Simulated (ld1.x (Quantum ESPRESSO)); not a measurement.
# Pseudopotential generation for Pm

- system: promethium (Pm, Z = 61), core [Kr] 4d10, reference valence 4f5 5s2 5p6 5d0 6s1.75 6p0.25, valence charge 15.
- method: ultrasoft potential, LDA (PZ), scalar-relativistic, made with ld1.x (Quantum ESPRESSO) 7.5

What the run reported:

- outcome: ended with an error
- hardware: 1 CPU thread, shared host

What went wrong:

The generator stopped with the message “chargeps: negative rho”. In words: the spherical valence density built from the smooth waves and the augmentation charge turned negative at some radius.

Input file:
```
 &input
   title='Pm', zed=61., rel=1, dft='PZ', iswitch=3,
   config='[Xe] 4f5 5d0 6s1.75 6p0.25',
   nld=4, rlderiv=3.85, eminld=-5.0, emaxld=5.0, deld=0.02
 /
 &inputp
   pseudotype=3, tm=.true., lloc=-1, rcloc=1.90,
   nlcc=.true.,
   which_augfun='PSQ', rmatch_augfun=0.75,
   file_pseudopw='Pm.UPF', file_wfcaegen='ae.wfc', file_wfcncgen='nc.wfc', file_beta='beta', file_chi='chi', file_wfcusgen='us.wfc'
 /
8
5S  1  0   2.00   0.00  2.20  2.70  0.0
6S  2  0   1.75   0.00  2.20  2.70  0.0
5P  2  1   6.00   0.00  2.65  3.55  0.0
6P  3  1   0.25   0.00  2.65  3.55  0.0
5D  3  2   0.00   0.00  2.20  3.05  0.0
5D  3  2   0.00   2.45  2.20  3.05  0.0
4F  4  3   5.00   0.00  0.70  0.80  0.0
4F  4  3   0.00   1.05  0.70  0.80  0.0
 &test
   configts(1)='4f5 5s2 5p6 5d0 6s1.75 6p0.25'
 /
```

Launched with:
```bash
ld1.x < Pm.in > Pm.out
```

The program's output:
```
     Program LD1 v.7.5
     --------------------------- All-electron run ----------------------------

     Pm
     scalar relativistic calculation

     atomic number is 61.00
     dft =PZ   lsd =0 sic =0 latt =0  beta=0.20 tr2=1.0E-14
     Exchange-correlation= PZ
                           (   1   1   0   0   0   0   0)
     mesh =1259 r(mesh) = 100.89962 a.u. xmin = -7.00 dx = 0.01250
     1 Ry =  13.60569312 eV, c = 137.03599908

     n l     nl                  e(Ry)          e(Ha)          e(eV)
     1 0     1S 1( 2.00)     -3306.0074     -1653.0037    -44980.5220
     2 0     2S 1( 2.00)      -537.6132      -268.8066     -7314.6003
     2 1     2P 1( 6.00)      -480.3254      -240.1627     -6535.1600
     3 0     3S 1( 2.00)      -117.2145       -58.6072     -1594.7842
     3 1     3P 1( 6.00)       -99.2259       -49.6129     -1350.0367
     4 0     4S 1( 2.00)       -23.2886       -11.6443      -316.8575
     4 1     4P 1( 6.00)       -17.3815        -8.6907      -236.4868
     3 2     3D 1(10.00)       -74.5123       -37.2561     -1013.7909
     5 0     5S 1( 2.00)        -3.1103        -1.5551       -42.3173
     5 1     5P 1( 6.00)        -1.6964        -0.8482       -23.0806
     4 2     4D 1(10.00)        -9.0374        -4.5187      -122.9600
     4 3     4F 1( 5.00)        -0.1959        -0.0979        -2.6651
     5 2     5D 1( 0.00)        -0.1620        -0.0810        -2.2046
     6 0     6S 1( 1.75)        -0.2848        -0.1424        -3.8755
     6 1     6P 1( 0.25)        -0.1051        -0.0526        -1.4304

     final scf error:  7.6E-15 reached in  29 iterations

     Etot =  -20026.990511 Ry,  -10013.495256 Ha, -272481.087075 eV

     Ekin =   21356.954784 Ry,   10678.477392 Ha,  290576.172832 eV
     Encl =  -48709.412746 Ry,  -24354.706373 Ha, -662725.322023 eV
     Eh   =    7768.551455 Ry,    3884.275727 Ha,  105696.527104 eV
     Exc  =    -443.084004 Ry,    -221.542002 Ha,   -6028.464987 eV

     normalization and overlap integrals

     s(1S/1S) =  1.000000  <r> =   0.0232  <r2> =    0.0007  r(max) =   0.0148
     s(2S/2S) =  1.000000  <r> =   0.0990  <r2> =    0.0116  r(max) =   0.0843
     s(2P/2P) =  1.000000  <r> =   0.0871  <r2> =    0.0093  r(max) =   0.0673
     s(3S/3S) =  1.000000  <r> =   0.2608  <r2> =    0.0777  r(max) =   0.2379
     s(3P/3P) =  1.000000  <r> =   0.2590  <r2> =    0.0777  r(max) =   0.2350
     s(4S/4S) =  1.000000  <r> =   0.5932  <r2> =    0.3972  r(max) =   0.5497
     s(4P/4P) =  1.000000  <r> =   0.6282  <r2> =    0.4489  r(max) =   0.5779
     s(3D/3D) =  1.000000  <r> =   0.2363  <r2> =    0.0657  r(max) =   0.1924
     s(5S/5S) =  1.000000  <r> =   1.4389  <r2> =    2.3318  r(max) =   1.2861
     s(5P/5P) =  1.000000  <r> =   1.6950  <r2> =    3.2720  r(max) =   1.4574
     s(4D/4D) =  1.000000  <r> =   0.6887  <r2> =    0.5507  r(max) =   0.6000
     s(4F/4F) =  1.000001  <r> =   1.0645  <r2> =    1.6088  r(max) =   0.6387
     s(5D/5D) =  1.000000  <r> =   3.2324  <r2> =   12.9892  r(max) =   2.2015
     s(6S/6S) =  1.000000  <r> =   4.2917  <r2> =   20.9296  r(max) =   3.6296
     s(6P/6P) =  1.000000  <r> =   5.9739  <r2> =   40.9439  r(max) =   4.9611

     ------------------------ End of All-electron run ------------------------

     --------------------- Generating US pseudopotential ---------------------

      Generating local potential from pseudized AE potential:
      Matching radius rcloc =   1.9000

      Local pseudo, rcloc= 1.895 Estimated cut-off energy=     6.93 Ry

      Computing core charge for nlcc:

       r > 0.94 : true rho core
       r < 0.94 : rho core = a sin(br)/r    a=  27.29  b=   2.84

      Integrated core pseudo-charge :  11.79
      Wfc-us  5S rcutus= 2.689  Estimated cut-off energy=     7.92 Ry
      Wfc-us  6S rcutus= 2.689  Estimated cut-off energy=    16.16 Ry
      Wfc-us  5P rcutus= 3.540  Estimated cut-off energy=     7.13 Ry
      Wfc-us  6P rcutus= 3.540  Estimated cut-off energy=    13.39 Ry
      Wfc-us  5D rcutus= 3.047  Estimated cut-off energy=    12.24 Ry
      Wfc-us  5D rcutus= 3.047  Estimated cut-off energy=    11.41 Ry
      Wfc-us  4F rcutus= 0.810  Estimated cut-off energy=   234.92 Ry
      Wfc-us  4F rcutus= 0.810  Estimated cut-off energy=   238.90 Ry

     Q pseudized with Bessel functions
     Expected ecutrho=    1039.1383 due to l1=  3   l2=  3

 %%%%%%%%%%%%%%%%%%%%%%%%%%%%%%%%%%%%%%%%%%%%%%%%%%%%%%%%%%%%%%%%%%%%%%%%%%%%%%
     Error in routine chargeps (1):
     negative rho
 %%%%%%%%%%%%%%%%%%%%%%%%%%%%%%%%%%%%%%%%%%%%%%%%%%%%%%%%%%%%%%%%%%%%%%%%%%%%%%

     stopping ...
```

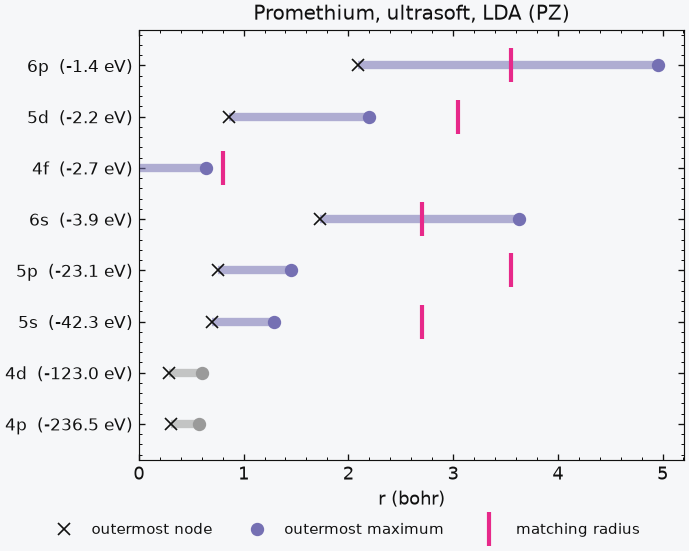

Figure 1. Outer shells of the all-electron reference atom: each bar runs from the outermost node (or the nucleus) to the outermost maximum of u(r); the tick is the radius chosen for the pseudo-wave. Shells without a tick have no pseudo-wave of their own. Levels, nodes and maxima are from ld1.x, scalar-relativistic.

- Radii against the shells: 5s: 2.70 bohr, outside the maximum; 5p: 3.55 bohr, outside the maximum; 6s: 2.70 bohr, between node and maximum; 4f: 0.80 bohr, outside the maximum; 5d: 3.05 bohr, outside the maximum; 6p: 3.55 bohr, between node and maximum.

Time and hardware: the calculation behind this lasted 0.22 s of wall time on one thread (processor not recorded).
